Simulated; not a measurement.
# Into the molecule: cyclohexane-1,4-diyl, amine ends, between Cu electrodes

The density of states of cyclohexane-1,4-diyl, amine ends, between Cu electrodes, layer by layer along the current (PBE). Dotted lines bound the molecule, the dashed one is the Fermi level; the scale's end colour stands for higher values too.

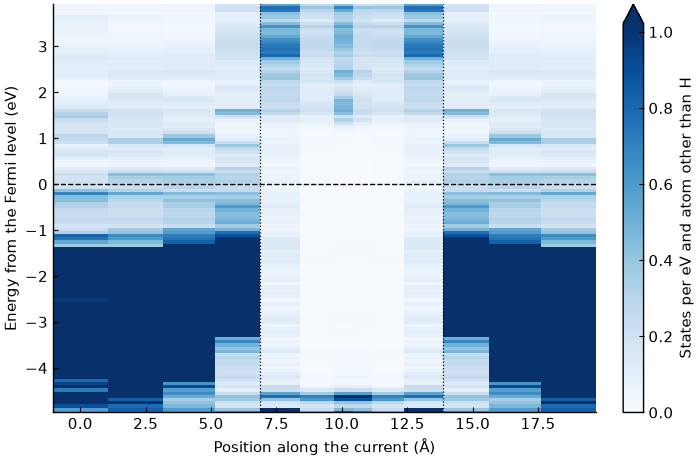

Within 0.15 eV of the Fermi level the electrodes' full layers have about 0.29 states per eV and atom. In the molecule's layers it is about 0.062 (N) and 0.0032 to 0.0076 (C), counted for each atom other than hydrogen. How many electrons get through, the map alone doesn't tell. Semilocal functionals put a molecule's levels too close to the Fermi level, which as a rule makes such junctions conduct too well.

Unless a measurement is named, the values are calculated.

Measured cost: 74 min on 4 threads of Arm Neoverse V2, shared host (SCF, transmission and DOS, PBE, Cu47H14C6N2, 69 atoms, k-mesh 4×4×1, cutoff 420 eV).
